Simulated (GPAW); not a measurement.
**Run report: SnHOF, property calculation**

- system: SnHOF, SMILES [OH][Sn][F]
- method: PBE/real-space grid, scalar-relativistic datasets (GPAW 26.7.0)

The geometry comes from this level: GFN2-xTB.

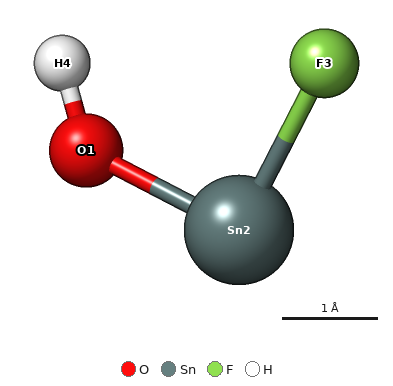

Figure 1. The structure as given in the input (ball-and-stick view, seen at a tilt; atoms are numbered from 1 in the order of the input). Sticks mark near contacts.

**Input (fhosn.py)**
```python
import numpy as np
from ase.io.zmatrix import parse_zmatrix
from ase.units import Debye
from gpaw import GPAW

# Set up the molecule
molecule = parse_zmatrix("""
O
Sn 1 2.019937
F 2 2.083093 1 97.90127
H 1 0.956272 2 130.13881 3 0.01081
""")
molecule.center(vacuum=4.5)

# Ground state
calc = GPAW(mode='fd', maxiter=150, xc='PBE', h=0.18, txt='-')
molecule.calc = calc

energy = molecule.get_potential_energy()
print(f'Energy                  {energy:.5f} eV')
forces = molecule.get_forces()
print('Forces (eV/Ang)')
for symbol, f in zip(molecule.symbols, forces):
    print(f'{symbol:2} {f[0]:9.4f} {f[1]:9.4f} {f[2]:9.4f}')
dipole = molecule.get_dipole_moment() / Debye
print(f'Dipole: {np.linalg.norm(dipole):.3f} D')
homo, lumo = calc.get_homo_lumo()
print(f'HOMO = {homo:.3f} eV')
print(f'LUMO = {lumo:.3f} eV')
print(f'Gap = {lumo - homo:.3f} eV')
```

Launched with:
```bash
OMP_NUM_THREADS=1 python fhosn.py
```

**What the program printed**
```
__  _  _
 | _ |_)|_||  |
 |__||  | ||/\| - 26.7.0

units:  Angstrom and eV
cores:  1
OpenMP: False

Versions:
  Python: 3.12.14
  ASE:    3.29.0
  Numpy:  2.5.5
  Scipy:  1.18.1
  Libxc:  7.0.0

        _gpaw.cpython-312-x86_64-linux-gnu.so

Input parameters:
  mode=FD(),
  h=0.18,
  maxiter=150,
  xc=XC(name='PBE')

Diagonalizing LCAO Hamiltonian
Converting LCAO to fd mode
        .----------------------------.
       /|                            |
      / |                            |
     /  |                            |
    /   |                            |
   /    |                            |
  /     |                            |
 *      |                            |
 |      |              F             |
 |      |      H                     |
 |      |       O    Sn              |
 |      .----------------------------.
 |     /                            /
 |    /                            /
 |   /                            /
 |  /                            /
 | /                            /
 |/                            /
 *----------------------------*

Atoms  # Å, Bohr magnetons
|   | symbol |        x |        y |        z |    initial magnetic moments |
|---|--------|----------|----------|----------|-----------------------------|
| 0 |      O | 5.116453 | 4.500000 | 4.500138 | ( 0.0000,  0.0000,  0.0000) |
| 1 |     Sn | 7.136390 | 4.500000 | 4.500138 | ( 0.0000,  0.0000,  0.0000) |
| 2 |      F | 7.422745 | 6.563317 | 4.500138 | ( 0.0000,  0.0000,  0.0000) |
| 3 |      H | 4.500000 | 5.231056 | 4.500000 | ( 0.0000,  0.0000,  0.0000) |

Unit cell  # Å
| periodic |         x |         y |        z |   lengths |    angles |
|----------|-----------|-----------|----------|-----------|-----------|
|       no | 11.922745 |  0.000000 | 0.000000 | 11.922745 | 90.000000 |
|       no |  0.000000 | 11.063317 | 0.000000 | 11.063317 | 90.000000 |
|       no |  0.000000 |  0.000000 | 9.000138 |  9.000138 | 90.000000 |

Number of symmetries: 1
Symmetry operations  # r_c * U_cc + t_c -> r_c
|   | kind |            matrix            |
|---|------|------------------------------|
| 0 |  E   |  1, 0, 0,  0, 1, 0,  0, 0, 1 |

BZ-sampling:
  Number of BZ points: 1
  Number of IBZ points: 1

  Monkhorst-Pack size: [1, 1, 1]
  Monkhorst-Pack shift: [0, 0, 0]

K-points  # in reciprocal-cell coordinates
|   |                                coordinates |     weight |
|---|--------------------------------------------|------------|
| 0 | (  0.00000000,   0.00000000,   0.00000000) | 1.00000000 |

Uniform wave function grid shape: (np.int64(67), np.int64(59), np.int64(51))
Spin-components: 1 (collinear spins)
Bands:           18
Projectors:      19
Spin-degeneracy: 2
Datatype:        float64

  Storage: CPU
  Wave functions: 29_030_832 bytes (29_030_832 per core)

Parallelization:
  kpt:    1
  domain: 1
  band:   1

Density:
  Valence electrons: 28.0
  Components: 1
  Grid points: [68 60 52]
  Charge: 0.0  # |e|

Potential:
  Grid points: [68 60 52]

species:
  O:
    name:    Oxygen
    Z:       8.0
    valence: 6
    core:    2
    charge:  0.0  # [|e|]
    file:    O.PBE.gz
    compensation charges:
      type: gauss
      rc: 0.21  # [Å]
      lmax: 2
    cutoffs:
      filter: 1.17  # [Å]
      core: 0.83  # [Å]
    projectors
    | kind |    occ | energy [eV] | rcut [Å] |
    |------|--------|-------------|----------|
    |   2s |  2.000 |     -23.961 |    0.688 |
    |   2p |  4.000 |      -9.029 |    0.598 |
    |    s |        |       3.251 |    0.688 |
    |    p |        |      18.182 |    0.598 |
    |    d |        |       0.000 |    0.619 |

    Using partial waves for O as LCAO basis

  Sn:
    name:    Tin
    Z:       50.0
    valence: 14
    core:    36
    charge:  0.0  # [|e|]
    file:    Sn.PBE.gz
    compensation charges:
      type: gauss
      rc: 0.38  # [Å]
      lmax: 2
    cutoffs:
      filter: 2.23  # [Å]
      core: 2.35  # [Å]
    projectors
    | kind |    occ | energy [eV] | rcut [Å] |
    |------|--------|-------------|----------|
    |   5s |  2.000 |     -10.538 |    1.201 |
    |   5p |  2.000 |      -3.696 |    1.270 |
    |   4d | 10.000 |     -25.845 |    1.185 |
    |    s |        |      16.674 |    1.201 |
    |    p |        |      23.515 |    1.270 |
    |    d |        |       1.367 |    1.185 |

    Using partial waves for Sn as LCAO basis

  F:
    name:    Fluorine
    Z:       9.0
    valence: 7
    core:    2
    charge:  0.0  # [|e|]
    file:    F.PBE.gz
    compensation charges:
      type: gauss
      rc: 0.20  # [Å]
      lmax: 2
    cutoffs:
      filter: 1.14  # [Å]
      core: 0.74  # [Å]
    projectors
    | kind |    occ | energy [eV] | rcut [Å] |
    |------|--------|-------------|----------|
    |   2s |  2.000 |     -29.898 |    0.635 |
    |   2p |  5.000 |     -11.110 |    0.635 |
    |    s |        |      -2.687 |    0.635 |
    |    p |        |      16.102 |    0.635 |
    |    d |        |       0.000 |    0.635 |

    Using partial waves for F as LCAO basis

  H:
    name:    Hydrogen
    Z:       1.0
    valence: 1
    core:    0
    charge:  0.0  # [|e|]
    file:    H.PBE.gz
    compensation charges:
      type: gauss
      rc: 0.15  # [Å]
      lmax: 2
    cutoffs:
      filter: 0.85  # [Å]
      core: 0.53  # [Å]
    projectors
    | kind |    occ | energy [eV] | rcut [Å] |
    |------|--------|-------------|----------|
    |   1s |  1.000 |      -6.494 |    0.476 |
    |    s |        |      20.717 |    0.476 |
    |    p |        |       0.000 |    0.476 |

    Using partial waves for H as LCAO basis

Reference energy: -172778.116556  # eV

eigensolver:
  PPCG
  Converge bands: occupied
  niter=2

density mixing:
  MSR1-Mixer
  Pratt-step length: 0.05
  Maximum mixing coefficient: 0.75
  Old densities: 10
  SVD Regularization: 0.005
  Good broyden scale: 1.0
  Trust region scale: 1.0
  Backstep threshold: 4.0
  History deletion threshold: 6.0
  Fourier metric: weight=20.0, sigma=0.015

occupation numbers:
  # Zero width

FastPoissonSolver using
    Stencil: 6*3+1=19 point O(h^6) finite-difference Laplacian
    FFT axes: []
    FST axes: [np.int64(2), np.int64(1), np.int64(0)]

xc functional:
  name: PBE with 2 nearest neighbor stencil
interpolation: tri-quintic # 5. degree polynomial

Initialization done in: 3.283 s

convergence criteria:
- Maximum [total energy] change in last 3 cyles: 0.0005 eV / valence electron
- Maximum integral of absolute [dens]ity change: 0.0001 electrons / valence electron
- Maximum integral of absolute [eigenst]ate change: 4e-08 eV^2 / valence electron
maximum number of iterations: 150

SCF iterations
|iter     |     time |      energy | eigst |  dens |
|---------|----------|-------------|-------|-------|
|iter:   1| 00:00:05 |  -23.382415 | +0.66 |       |
|iter:   2| 00:00:07 |  -22.351954 | -0.39 | -0.91 |
|iter:   3| 00:00:10 |  -19.592918 | +0.26 | -0.96 |
|iter:   4| 00:00:12 |  -19.533538 | -0.47 | -1.38 |
|iter:   5| 00:00:14 |  -19.522233 | -1.36 | -1.63 |
|iter:   6| 00:00:16 |  -19.514484 | -1.78 | -2.26 |
|iter:   7| 00:00:19 |  -19.514323c| -2.77 | -2.65 |
|iter:   8| 00:00:21 |  -19.514351c| -3.64 | -2.94 |
|iter:   9| 00:00:24 |  -19.514354c| -4.66 | -3.59 |
|iter:  10| 00:00:26 |  -19.514355c| -5.40 | -4.01c|
|iter:  11| 00:00:29 |  -19.514355c| -6.15 | -4.68c|
|iter:  12| 00:00:32 |  -19.514355c| -6.79 | -5.07c|
|iter:  13| 00:00:34 |  -19.514355c| -7.33 | -5.58c|
|iter:  14| 00:00:36 |  -19.514355c| -7.59c| -6.07c|

Converged in 14 steps
SCF loop duration: 32.409 s (2.315 s/step)
Energy contributions relative to reference atoms: (reference = -172778.116556)

Energy contributions:
  Kinetic:          21.352495
  Coulomb:         -24.308113
  Zero:              0.582818
  External:          0.000000
  Xc:              -17.141555
  Entropy:           0.000000
  Spinorbit:         0.000000
  ----------------------------
  Free energy:     -19.514355
  Extrapolated:    -19.514355

dipole moment: (0.133074, -0.508396, -0.000047)  # |e|*Ang

Fermi level: -5.199
Eigenvalues  # (at kpt = [0.000, 0.000, 0.000])
| band index |      eig [eV] | occ [0-2] |
|------------|---------------|-----------|
|          0 |       -27.380 |     2.000 |
|        ... |               |           |
|          6 |       -23.667 |     2.000 |
|          7 |       -12.839 |     2.000 |
|          8 |       -10.283 |     2.000 |
|          9 |        -8.209 |     2.000 |
|         10 |        -8.204 |     2.000 |
|         11 |        -7.817 |     2.000 |
|         12 |        -7.374 |     2.000 |
|         13 |        -7.115 |     2.000 |
|         14 |        -3.284 |     0.000 |
|         15 |        -1.534 |     0.000 |
|         16 |        -1.083 |     0.000 |
|         17 |         0.345 |     0.000 |

Gap: 3.830 eV
Transition (v -> c):
  (s=0, k=0, n=13, [0.00, 0.00, 0.00]) -> (s=0, k=0, n=14, [0.00, 0.00, 0.00])
No difference between direct/indirect transitions
vacuum-level: 0.000  # V
Energy                  -19.51435 eV

Forces  # eV/Ang
|        x |        y |        z |
|----------|----------|----------|
|  1.04955 | -1.01524 |  0.00005 |  # O    0
| -0.70058 |  1.67287 | -0.00003 |  # Sn   1
| -0.12299 | -1.45926 |  0.00016 |  # F    2
| -0.19472 |  0.80944 | -0.00005 |  # H    3

Force computation time: 0.135  # s
Forces (eV/Ang)
O     1.0495   -1.0152    0.0000
Sn   -0.7006    1.6729   -0.0000
F    -0.1230   -1.4593    0.0002
H    -0.1947    0.8094   -0.0000
Dipole: 2.524 D
HOMO = -7.115 eV
LUMO = -3.284 eV
Gap = 3.830 eV
```

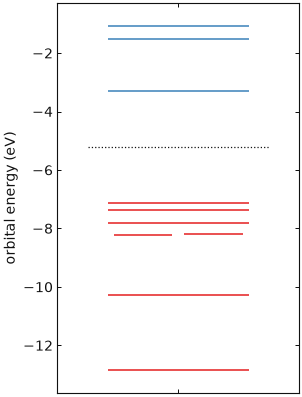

Figure 2. Orbital energies near the frontier; the dotted line parts filled from empty levels, and levels within 0.02 eV of each other stand side by side. Highest filled −7.11 eV, lowest empty −3.28 eV, 3.83 eV apart.

**Summary**

```tsv
quantity	value
outcome	converged
energy relative to the program's reference atoms	−19.5144 eV
largest force	1.814 eV/Å
HOMO	−7.11 eV
LUMO	−3.28 eV
dipole moment	2.52 D
hardware	1 thread of Intel Xeon @ 2.50GHz (Skylake/Cascade Lake), 12 GiB of memory available, shared host
wall time	37 s
peak memory	0.61 GiB
```
